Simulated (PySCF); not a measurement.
# H8N2SSi2: core binding energies at several levels of theory

How much do the core binding energies of H8N2SSi2 (`N[SiH](N)[SiH2]S`) depend on the level of theory, and what does each level cost?

Programs: PySCF 2.14.0, with density-fitted response routines of our own. Each step states its level of theory. These are calculated values for one molecule in the gas phase, unless marked as measured. Atoms count from 0, in the outputs and in this text.

## Step 1: The molecule as given

13 atoms, charge 0, multiplicity 1; geometry from: GFN2-xTB. The atoms were then displaced at random by about 0.01 Å, so the start is not that level's minimum.

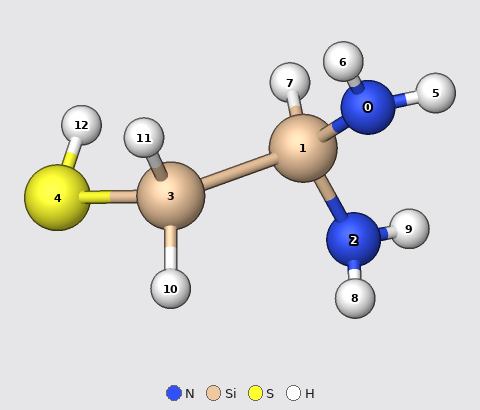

The starting geometry (nitrogen blue, silicon light orange, sulfur yellow, hydrogen white), atoms numbered.

## Step 2: Optimising the geometry at PBE0-D3(BJ)/def2-SVP

Job settings and geometry (Å):

```
{"job": {"xc": "PBE0", "basis": "def2-SVP", "d3": "d3bj", "grid": 1, "shake": 0.01, "kind": "geom"}, "charge": 0, "multiplicity": 1}
N     -1.420270     1.058000     0.865840
Si    -0.518640    -0.292930     0.355970
N     -1.321440    -1.187090    -0.890380
Si     1.437260     0.656890    -0.491820
S      3.065520    -0.727980    -0.440800
H     -2.410420     0.956760     1.115250
H     -1.017970     1.771070     1.467860
H     -0.325500    -1.297810     1.411520
H     -1.356550    -0.801920    -1.793890
H     -2.150360    -1.690220    -0.661230
H      1.412310     1.021450    -1.893430
H      1.887030     1.836180     0.251290
H      2.724860    -1.319270     0.693500
```

Run with:

```
> OMP_NUM_THREADS=1 python probes_run.py task.json out
```

One launch serves the whole session: the jobs run in the order shown.

The log of the run:

```text
step   0  E = -1090.66852307  max force = 0.028520
step   1  E = -1090.67559860  max force = 0.004661
step   2  E = -1090.67607328  max force = 0.001221
step   3  E = -1090.67634636  max force = 0.001524
step   4  E = -1090.67667088  max force = 0.002257
step   5  E = -1090.67708349  max force = 0.002036
step   6  E = -1090.67740285  max force = 0.002296
step   7  E = -1090.67760517  max force = 0.002952
step   8  E = -1090.67774761  max force = 0.002929
step   9  E = -1090.67799228  max force = 0.002806
step  10  E = -1090.67823013  max force = 0.004305
step  11  E = -1090.67851041  max force = 0.003002
step  12  E = -1090.67877893  max force = 0.001238
step  13  E = -1090.67887077  max force = 0.000962
step  14  E = -1090.67890526  max force = 0.001031
step  15  E = -1090.67893533  max force = 0.000759
step  16  E = -1090.67895436  max force = 0.000852
step  17  E = -1090.67896244  max force = 0.000564
step  18  E = -1090.67896688  max force = 0.000395
optimisation converged
```

Run time: 96 s. Hardware: 1 thread of Arm Neoverse V2, shared host; peak memory 0.51 GiB.

Relaxation path:

| step | energy from step 0 (eV) | largest force component (eV/Å) |
| --- | --- | --- |
| 0 | 0.0000 | 1.4666 |
| 1 | -0.1925 | 0.2397 |
| 2 | -0.2055 | 0.0628 |
| 3 | -0.2129 | 0.0784 |
| 4 | -0.2217 | 0.1161 |
| 5 | -0.2329 | 0.1047 |
| 6 | -0.2416 | 0.1181 |
| 7 | -0.2471 | 0.1518 |
| 8 | -0.2510 | 0.1506 |
| 9 | -0.2577 | 0.1443 |
| 10 | -0.2641 | 0.2214 |
| 11 | -0.2718 | 0.1544 |
| 12 | -0.2791 | 0.0637 |
| 13 | -0.2816 | 0.0495 |
| 14 | -0.2825 | 0.0530 |
| 15 | -0.2833 | 0.0390 |
| 16 | -0.2838 | 0.0438 |
| 17 | -0.2841 | 0.0290 |
| 18 | -0.2842 | 0.0203 |

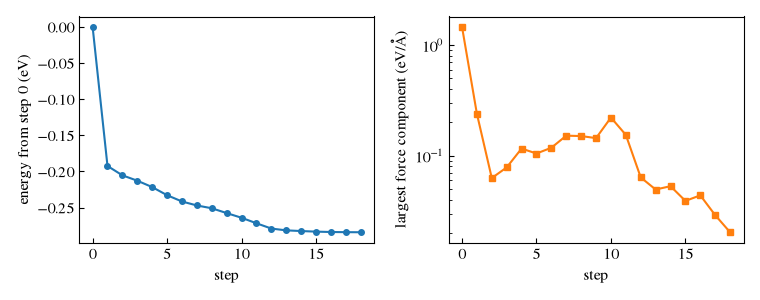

Energy and force, step by step.

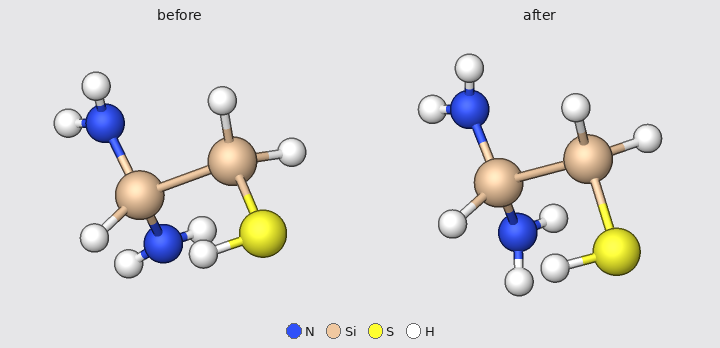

The geometry before (left) and after (right).

Distances of close pairs at the start and the end, largest changes first:

| bond | before (Å) | after (Å) | change (Å) |
| --- | --- | --- | --- |
| Si3–H10 | 1.448 | 1.496 | +0.047 |
| Si3–H11 | 1.465 | 1.501 | +0.036 |
| Si1–H7 | 1.470 | 1.506 | +0.036 |
| N2–H8 | 0.983 | 1.015 | +0.032 |
| S4–H12 | 1.324 | 1.352 | +0.028 |
| Si3–S4 | 2.138 | 2.165 | +0.026 |
| N0–Si1 | 1.702 | 1.725 | +0.023 |
| Si1–Si3 | 2.334 | 2.352 | +0.018 |

The next job starts from the end point, and lists it.

| at the end point | value |
| --- | --- |
| point group (found at 0.08 Å tolerance) | C1 |
| rotational constants (GHz, main isotopes) | 4.170, 1.224, 1.033 |
| dipole moment (D) | 2.28 |

## Step 3: Core-electron binding energies: SCAN, X2C

Job settings and geometry (Å):

```
{"job": {"kind": "xps"}, "charge": 0, "multiplicity": 1}
N     -1.534708     1.268366     0.727410
Si    -0.586080    -0.130058     0.378672
N     -1.439828    -1.063568    -0.799016
Si     1.537136     0.598217    -0.323148
S      2.724102    -1.194042    -0.576235
H     -2.507482     1.164103     0.997016
H     -1.117036     2.090324     1.146971
H     -0.335202    -1.108224     1.495851
H     -1.615928    -0.664762    -1.715210
H     -1.232016    -2.053423    -0.871592
H      1.501835     1.199716    -1.692387
H      2.211930     1.587168     0.581939
H      2.398097    -1.710705     0.630058
```

Level: delta-SCF UKS SCAN, pcX-2 on the ionised atom, pcseg-1 elsewhere, spin-free X2C.

The log of the run:

```text
ground state, core basis on atom 0 (N), 153 functions
  cycle   1  E = -1093.53529858  |g| = 6.74e-01
  cycle   2  E = -1093.32598921  |g| = 1.14e+00
  cycle   3  E = -1093.63601540  |g| = 8.45e-02
  cycle   4  E = -1093.63804516  |g| = 3.30e-02
  cycle   5  E = -1093.63836456  |g| = 1.02e-02
  cycle   6  E = -1093.63839183  |g| = 3.92e-03
  cycle   7  E = -1093.63839642  |g| = 1.23e-03
  cycle   8  E = -1093.63839583  |g| = 2.44e-04
  E(ground) = -1093.72213932 Eh
hole in N 1s of atom 0
  cycle   1  E = -1078.06464662  |g| = 1.86e+00
  cycle   2  E = -1075.41290876  |g| = 2.48e+00
  cycle   3  E = -1078.38456275  |g| = 7.31e-01
  cycle   4  E = -1078.69539078  |g| = 3.29e-01
  cycle   5  E = -1078.75763105  |g| = 1.36e-01
  cycle   6  E = -1078.76825341  |g| = 4.21e-02
  cycle   7  E = -1078.76929033  |g| = 1.48e-02
  cycle   8  E = -1078.76938876  |g| = 6.13e-03
  cycle   9  E = -1078.76940915  |g| = 1.27e-03
  cycle  10  E = -1078.76941136  |g| = 5.62e-04
  cycle  11  E = -1078.76941128  |g| = 2.27e-04
  E(ion) = -1078.85241773 Eh   <S^2> = 0.7648   hole on atom = 1.000   binding energy = 404.626 eV
ground state, core basis on atom 1 (Si), 164 functions
  cycle   1  E = -1093.72617171  |g| = 2.89e-01
  cycle   2  E = -1093.72623242  |g| = 4.64e-02
  cycle   3  E = -1093.72619982  |g| = 3.72e-02
  cycle   4  E = -1093.72644676  |g| = 8.74e-03
  cycle   5  E = -1093.72646736  |g| = 1.58e-03
  cycle   6  E = -1093.72646735  |g| = 1.62e-04
  E(ground) = -1093.77044889 Eh
hole in Si 1s of atom 1
  cycle   1  E = -1024.78904947  |g| = 4.35e+00
  cycle   2  E = -1023.58636192  |g| = 2.55e+00
  cycle   3  E = -1022.06639510  |g| = 1.84e+00
  cycle   4  E = -1025.36959568  |g| = 8.95e-01
  cycle   5  E = -1025.80591898  |g| = 3.05e-01
  cycle   6  E = -1025.84839247  |g| = 9.17e-02
  cycle   7  E = -1025.85218144  |g| = 4.16e-02
  cycle   8  E = -1025.85299630  |g| = 1.17e-02
  cycle   9  E = -1025.85305934  |g| = 3.59e-03
  cycle  10  E = -1025.85306530  |g| = 1.20e-03
  cycle  11  E = -1025.85306595  |g| = 3.33e-04
  E(ion) = -1025.90518029 Eh   <S^2> = 0.7522   hole on atom = 1.000   binding energy = 1846.708 eV
hole in Si 2p of atom 1
  cycle   1  E = -1089.45180446  |g| = 1.24e+00
  cycle   2  E = -1088.85108186  |g| = 1.42e+00
  cycle   3  E = -1089.65346169  |g| = 4.29e-01
  cycle   4  E = -1089.77204680  |g| = 1.38e-01
  cycle   5  E = -1089.78065729  |g| = 7.35e-02
  cycle   6  E = -1089.78383504  |g| = 1.89e-02
  cycle   7  E = -1089.78397538  |g| = 8.32e-03
  cycle   8  E = -1089.78401298  |g| = 1.88e-03
  cycle   9  E = -1089.78401473  |g| = 7.69e-04
  cycle  10  E = -1089.78401585  |g| = 3.28e-04
  E(ion) = -1089.83902299 Eh   <S^2> = 0.7521   hole on atom = 1.003   binding energy = 106.980 eV
  2p3/2 = 106.781 eV   2p1/2 = 107.405 eV
ground state, core basis on atom 3 (Si), 164 functions
  cycle   1  E = -1093.71714622  |g| = 2.87e-01
  cycle   2  E = -1093.71714792  |g| = 3.98e-02
  cycle   3  E = -1093.71692344  |g| = 4.42e-02
  cycle   4  E = -1093.71740873  |g| = 9.95e-03
  cycle   5  E = -1093.71742718  |g| = 1.97e-03
  cycle   6  E = -1093.71743388  |g| = 3.24e-04
  E(ground) = -1093.76110940 Eh
hole in Si 1s of atom 3
  cycle   1  E = -1024.78408100  |g| = 4.35e+00
  cycle   2  E = -1022.77552655  |g| = 2.72e+00
  cycle   3  E = -1019.18496966  |g| = 2.90e+00
  cycle   4  E = -1025.62538095  |g| = 5.80e-01
  cycle   5  E = -1025.59977501  |g| = 5.93e-01
  cycle   6  E = -1025.85360849  |g| = 8.71e-02
  cycle   7  E = -1025.85736123  |g| = 4.51e-02
  cycle   8  E = -1025.85825915  |g| = 2.49e-02
  cycle   9  E = -1025.85856179  |g| = 5.89e-03
  cycle  10  E = -1025.85857746  |g| = 2.27e-03
  cycle  11  E = -1025.85858258  |g| = 4.79e-04
  E(ion) = -1025.91125296 Eh   <S^2> = 0.7528   hole on atom = 1.000   binding energy = 1846.289 eV
hole in Si 2p of atom 3
  cycle   1  E = -1089.44204165  |g| = 1.24e+00
  cycle   2  E = -1088.58616622  |g| = 1.55e+00
  cycle   3  E = -1089.58350411  |g| = 5.75e-01
  cycle   4  E = -1089.76856597  |g| = 1.60e-01
  cycle   5  E = -1089.77714387  |g| = 7.40e-02
  cycle   6  E = -1089.78025386  |g| = 2.24e-02
  cycle   7  E = -1089.78053270  |g| = 7.29e-03
  cycle   8  E = -1089.78055878  |g| = 3.30e-03
  cycle   9  E = -1089.78056460  |g| = 1.03e-03
  cycle  10  E = -1089.78056396  |g| = 5.87e-04
  cycle  11  E = -1089.78056518  |g| = 2.55e-04
  E(ion) = -1089.83613389 Eh   <S^2> = 0.7529   hole on atom = 1.002   binding energy = 106.804 eV
  2p3/2 = 106.557 eV   2p1/2 = 107.181 eV
ground state, core basis on atom 4 (S), 164 functions
  cycle   1  E = -1093.76989440  |g| = 4.05e-01
  cycle   2  E = -1093.76977951  |g| = 4.23e-02
  cycle   3  E = -1093.76925939  |g| = 5.77e-02
  cycle   4  E = -1093.77033684  |g| = 6.03e-03
  cycle   5  E = -1093.77034012  |g| = 2.82e-03
  cycle   6  E = -1093.77034121  |g| = 4.71e-04
  E(ground) = -1093.84170975 Eh
hole in S 1s of atom 4
  cycle   1  E = -1001.53873586  |g| = 5.08e+00
  cycle   2  E = -998.93663371  |g| = 2.82e+00
  cycle   3  E = -984.17947689  |g| = 3.84e+00
  cycle   4  E = -1002.59966046  |g| = 5.35e-01
  cycle   5  E = -1002.71130553  |g| = 2.75e-01
  cycle   6  E = -1002.74356385  |g| = 1.70e-01
  cycle   7  E = -1002.75616991  |g| = 4.76e-02
  cycle   8  E = -1002.75718129  |g| = 1.98e-02
  cycle   9  E = -1002.75737631  |g| = 4.04e-03
  cycle  10  E = -1002.75738422  |g| = 1.50e-03
  cycle  11  E = -1002.75738468  |g| = 3.83e-04
  E(ion) = -1002.82017548 Eh   <S^2> = 0.7514   hole on atom = 1.000   binding energy = 2476.822 eV
hole in S 2p of atom 4
  cycle   1  E = -1087.09783017  |g| = 1.52e+00
  cycle   2  E = -1084.78797005  |g| = 1.93e+00
  cycle   3  E = -1086.88224137  |g| = 1.06e+00
  cycle   4  E = -1087.50264190  |g| = 2.04e-01
  cycle   5  E = -1087.53646212  |g| = 1.06e-01
  cycle   6  E = -1087.54120241  |g| = 4.28e-02
  cycle   7  E = -1087.54197245  |g| = 1.78e-02
  cycle   8  E = -1087.54212189  |g| = 4.45e-03
  cycle   9  E = -1087.54212975  |g| = 1.20e-03
  cycle  10  E = -1087.54213010  |g| = 4.25e-04
  E(ion) = -1087.62014526 Eh   <S^2> = 0.7529   hole on atom = 1.001   binding energy = 169.297 eV
  2p3/2 = 169.042 eV   2p1/2 = 170.287 eV
```

Wall time 35 s (1 thread of Arm Neoverse V2, shared host); peak memory 0.66 GiB.

The holes in one table. −ε is the ground-state orbital energy:

| hole | stands for | environment | ΔSCF (eV; 2p as the shell's mean) | −ε (eV) | ⟨S²⟩ |
| --- | --- | --- | --- | --- | --- |
| N1s on N0 | N0, N2 | nitrogen bonded to Si, 2 H | 404.63 | 385.6 | 0.765 |
| Si1s on Si1 | Si1 | silicon bonded to 2 N, Si, H | 1846.71 | 1793.7 | 0.752 |
| Si2p on Si1 | Si1 | silicon bonded to 2 N, Si, H | 106.99 | 96.4 | 0.752 |
| Si1s on Si3 | Si3 | silicon bonded to S, Si, 2 H | 1846.29 | 1793.6 | 0.753 |
| Si2p on Si3 | Si3 | silicon bonded to S, Si, 2 H | 106.76 | 96.4 | 0.753 |
| S1s on S4 | S4 | sulfur bonded to Si, H | 2476.82 | 2414.8 | 0.751 |
| S2p on S4 | S4 | sulfur bonded to Si, H | 169.46 | 157.9 | 0.753 |

Each hole run stands for the others of its class of like atoms.

With the spin-orbit splitting: Si1 2p3/2 106.78, 2p1/2 107.40 eV; Si3 2p3/2 106.56, 2p1/2 107.18 eV; S4 2p3/2 169.04, 2p1/2 170.29 eV. The table gives each 2p level as the mean over the whole 2p shell (two parts 2p3/2, one part 2p1/2), which differs a little from the single hole in the log.

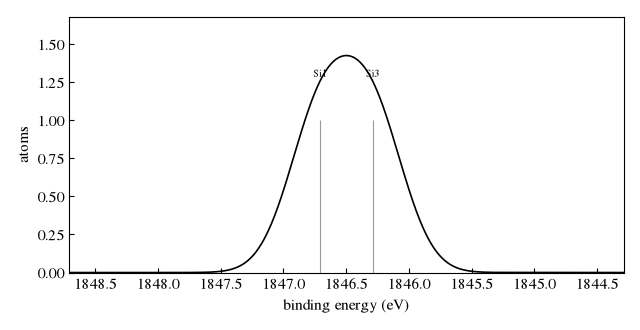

The Si1s photoelectron lines, weighted by the number of atoms. Lines are broadened to a width of 0.60 eV (Gaussian).

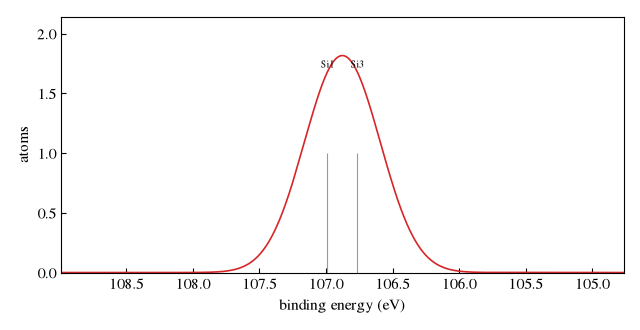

The Si2p photoelectron lines, weighted by the number of atoms. Lines are broadened to a width of 0.60 eV (Gaussian).

## Step 4: Core holes by ΔSCF: B3LYP, X2C

Settings changed since step 3:

```diff
@@ -1,2 +1,2 @@
-{"job": {"kind": "xps"}, "charge": 0, "multiplicity": 1}
+{"job": {"kind": "xps", "xc": "B3LYP"}, "charge": 0, "multiplicity": 1}
 N     -1.534708     1.268366     0.727410
```

With the program's defaults for keys left out, this is: delta-SCF UKS B3LYP, pcX-2 on the ionised atom, pcseg-1 elsewhere, spin-free X2C.

The log of the run:

```text
ground state, core basis on atom 0 (N), 153 functions
  cycle   1  E = -1093.65564069  |g| = 6.19e-01
  cycle   2  E = -1093.53622400  |g| = 9.49e-01
  cycle   3  E = -1093.74191826  |g| = 5.82e-02
  cycle   4  E = -1093.74272602  |g| = 2.56e-02
  cycle   5  E = -1093.74293725  |g| = 5.06e-03
  cycle   6  E = -1093.74294805  |g| = 1.20e-03
  cycle   7  E = -1093.74294960  |g| = 3.37e-04
  E(ground) = -1093.74296003 Eh
hole in N 1s of atom 0
  cycle   1  E = -1078.17942975  |g| = 1.87e+00
  cycle   2  E = -1075.86449384  |g| = 2.40e+00
  cycle   3  E = -1078.58110787  |g| = 6.38e-01
  cycle   4  E = -1078.83967295  |g| = 2.33e-01
  cycle   5  E = -1078.87153587  |g| = 8.66e-02
  cycle   6  E = -1078.87573580  |g| = 2.71e-02
  cycle   7  E = -1078.87612630  |g| = 9.65e-03
  cycle   8  E = -1078.87616656  |g| = 3.00e-03
  cycle   9  E = -1078.87617355  |g| = 6.09e-04
  cycle  10  E = -1078.87617266  |g| = 2.40e-04
  E(ion) = -1078.87615491 Eh   <S^2> = 0.7585   hole on atom = 1.000   binding energy = 404.546 eV
ground state, core basis on atom 1 (Si), 164 functions
  cycle   1  E = -1093.80429426  |g| = 1.67e-01
  cycle   2  E = -1093.80440469  |g| = 4.39e-02
  cycle   3  E = -1093.80450106  |g| = 2.63e-02
  cycle   4  E = -1093.80461772  |g| = 7.13e-03
  cycle   5  E = -1093.80462851  |g| = 1.22e-03
  cycle   6  E = -1093.80462964  |g| = 1.33e-04
  E(ground) = -1093.80459824 Eh
hole in Si 1s of atom 1
  cycle   1  E = -1024.90568403  |g| = 4.39e+00
  cycle   2  E = -1024.96519977  |g| = 2.15e+00
  cycle   3  E = -1025.60000470  |g| = 8.02e-01
  cycle   4  E = -1025.94172981  |g| = 2.89e-01
  cycle   5  E = -1025.98300524  |g| = 1.09e-01
  cycle   6  E = -1025.98882662  |g| = 1.95e-02
  cycle   7  E = -1025.98895875  |g| = 9.23e-03
  cycle   8  E = -1025.98900625  |g| = 1.64e-03
  cycle   9  E = -1025.98900773  |g| = 7.01e-04
  cycle  10  E = -1025.98900785  |g| = 1.80e-04
  E(ion) = -1025.98902767 Eh   <S^2> = 0.7517   hole on atom = 1.000   binding energy = 1845.356 eV
hole in Si 2p of atom 1
  cycle   1  E = -1089.53828398  |g| = 1.24e+00
  cycle   2  E = -1089.38260652  |g| = 1.14e+00
  cycle   3  E = -1089.82873683  |g| = 2.73e-01
  cycle   4  E = -1089.86940860  |g| = 9.71e-02
  cycle   5  E = -1089.87343792  |g| = 4.27e-02
  cycle   6  E = -1089.87434608  |g| = 7.23e-03
  cycle   7  E = -1089.87437594  |g| = 1.49e-03
  cycle   8  E = -1089.87437754  |g| = 6.85e-04
  cycle   9  E = -1089.87437639  |g| = 2.75e-04
  E(ion) = -1089.87437965 Eh   <S^2> = 0.7519   hole on atom = 1.002   binding energy = 106.947 eV
  2p3/2 = 106.750 eV   2p1/2 = 107.370 eV
ground state, core basis on atom 3 (Si), 164 functions
  cycle   1  E = -1093.79470465  |g| = 1.63e-01
  cycle   2  E = -1093.79474095  |g| = 3.68e-02
  cycle   3  E = -1093.79473739  |g| = 2.99e-02
  cycle   4  E = -1093.79494209  |g| = 7.32e-03
  cycle   5  E = -1093.79495289  |g| = 1.27e-03
  cycle   6  E = -1093.79495303  |g| = 1.55e-04
  E(ground) = -1093.79480424 Eh
hole in Si 1s of atom 3
  cycle   1  E = -1024.90058151  |g| = 4.39e+00
  cycle   2  E = -1024.87512975  |g| = 2.19e+00
  cycle   3  E = -1025.47398964  |g| = 8.96e-01
  cycle   4  E = -1025.91169403  |g| = 3.78e-01
  cycle   5  E = -1025.98797579  |g| = 1.36e-01
  cycle   6  E = -1025.99570852  |g| = 3.69e-02
  cycle   7  E = -1025.99638731  |g| = 1.09e-02
  cycle   8  E = -1025.99645941  |g| = 2.49e-03
  cycle   9  E = -1025.99646302  |g| = 7.46e-04
  cycle  10  E = -1025.99646136  |g| = 2.73e-04
  E(ion) = -1025.99632608 Eh   <S^2> = 0.7520   hole on atom = 1.000   binding energy = 1844.891 eV
hole in Si 2p of atom 3
  cycle   1  E = -1089.52861159  |g| = 1.23e+00
  cycle   2  E = -1089.29041684  |g| = 1.19e+00
  cycle   3  E = -1089.79758178  |g| = 3.41e-01
  cycle   4  E = -1089.86609117  |g| = 1.17e-01
  cycle   5  E = -1089.87145845  |g| = 5.40e-02
  cycle   6  E = -1089.87294451  |g| = 9.25e-03
  cycle   7  E = -1089.87299684  |g| = 1.94e-03
  cycle   8  E = -1089.87299884  |g| = 8.53e-04
  cycle   9  E = -1089.87300004  |g| = 3.96e-04
  E(ion) = -1089.87283772 Eh   <S^2> = 0.7532   hole on atom = 1.002   binding energy = 106.722 eV
  2p3/2 = 106.472 eV   2p1/2 = 107.092 eV
ground state, core basis on atom 4 (S), 164 functions
  cycle   1  E = -1093.86360266  |g| = 2.23e-01
  cycle   2  E = -1093.86374012  |g| = 3.70e-02
  cycle   3  E = -1093.86379448  |g| = 2.11e-02
  cycle   4  E = -1093.86387484  |g| = 4.89e-03
  cycle   5  E = -1093.86387935  |g| = 1.45e-03
  cycle   6  E = -1093.86388161  |g| = 1.21e-04
  E(ground) = -1093.86397185 Eh
hole in S 1s of atom 4
  cycle   1  E = -1001.71544528  |g| = 5.14e+00
  cycle   2  E = -1000.08845633  |g| = 2.58e+00
  cycle   3  E = -988.57808096  |g| = 3.50e+00
  cycle   4  E = -1002.78608192  |g| = 5.18e-01
  cycle   5  E = -1002.88666633  |g| = 2.34e-01
  cycle   6  E = -1002.91563712  |g| = 1.01e-01
  cycle   7  E = -1002.92053362  |g| = 2.53e-02
  cycle   8  E = -1002.92086343  |g| = 6.88e-03
  cycle   9  E = -1002.92089263  |g| = 1.51e-03
  cycle  10  E = -1002.92089400  |g| = 3.72e-04
  E(ion) = -1002.92091687 Eh   <S^2> = 0.7515   hole on atom = 1.000   binding energy = 2474.687 eV
hole in S 2p of atom 4
  cycle   1  E = -1087.22124271  |g| = 1.52e+00
  cycle   2  E = -1085.34879717  |g| = 1.78e+00
  cycle   3  E = -1087.11641371  |g| = 9.82e-01
  cycle   4  E = -1087.60895257  |g| = 2.17e-01
  cycle   5  E = -1087.64862416  |g| = 9.87e-02
  cycle   6  E = -1087.65236857  |g| = 3.78e-02
  cycle   7  E = -1087.65293402  |g| = 1.44e-02
  cycle   8  E = -1087.65302551  |g| = 2.54e-03
  cycle   9  E = -1087.65302937  |g| = 5.78e-04
  cycle  10  E = -1087.65302906  |g| = 1.35e-04
  E(ion) = -1087.65308627 Eh   <S^2> = 0.7518   hole on atom = 1.001   binding energy = 169.007 eV
  2p3/2 = 168.705 eV   2p1/2 = 169.934 eV
```

Run time: 50 s. Hardware: 1 thread of Arm Neoverse V2, shared host; peak memory 0.71 GiB.

The holes in one table. −ε is the ground-state orbital energy:

| hole | stands for | environment | ΔSCF (eV; 2p as the shell's mean) | −ε (eV) | ⟨S²⟩ |
| --- | --- | --- | --- | --- | --- |
| N1s on N0 | N0, N2 | nitrogen bonded to Si, 2 H | 404.55 | 389.4 | 0.759 |
| Si1s on Si1 | Si1 | silicon bonded to 2 N, Si, H | 1845.36 | 1803.2 | 0.752 |
| Si2p on Si1 | Si1 | silicon bonded to 2 N, Si, H | 106.96 | 99.0 | 0.752 |
| Si1s on Si3 | Si3 | silicon bonded to S, Si, 2 H | 1844.89 | 1803.1 | 0.752 |
| Si2p on Si3 | Si3 | silicon bonded to S, Si, 2 H | 106.68 | 99.0 | 0.753 |
| S1s on S4 | S4 | sulfur bonded to Si, H | 2474.69 | 2424.9 | 0.751 |
| S2p on S4 | S4 | sulfur bonded to Si, H | 169.11 | 160.1 | 0.752 |

Each hole run stands for the others of its class of like atoms.

With the spin-orbit splitting: Si1 2p3/2 106.75, 2p1/2 107.37 eV; Si3 2p3/2 106.47, 2p1/2 107.09 eV; S4 2p3/2 168.70, 2p1/2 169.93 eV. The table gives each 2p level as the mean over the whole 2p shell (two parts 2p3/2, one part 2p1/2), which differs a little from the single hole in the log.

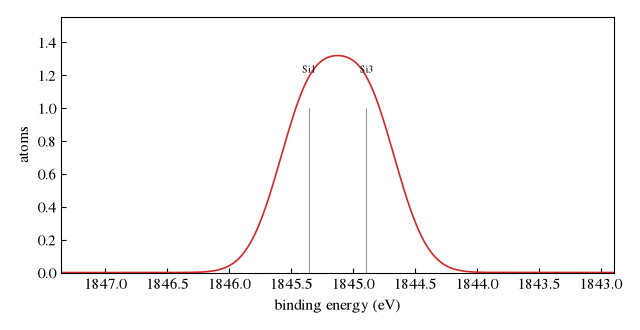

The Si1s photoelectron lines, weighted by the number of atoms. Lines are broadened to a width of 0.60 eV (Gaussian).

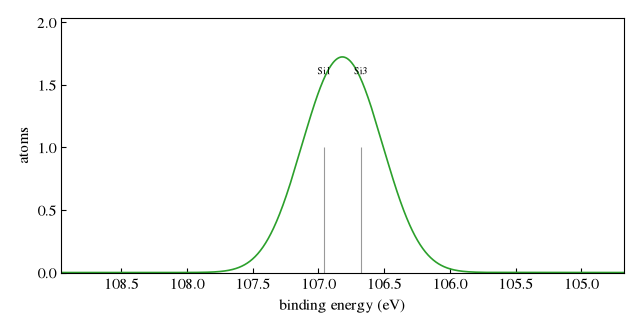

The Si2p photoelectron lines, weighted by the number of atoms. Lines are broadened to a width of 0.60 eV (Gaussian).

[end of part 1 of 4]
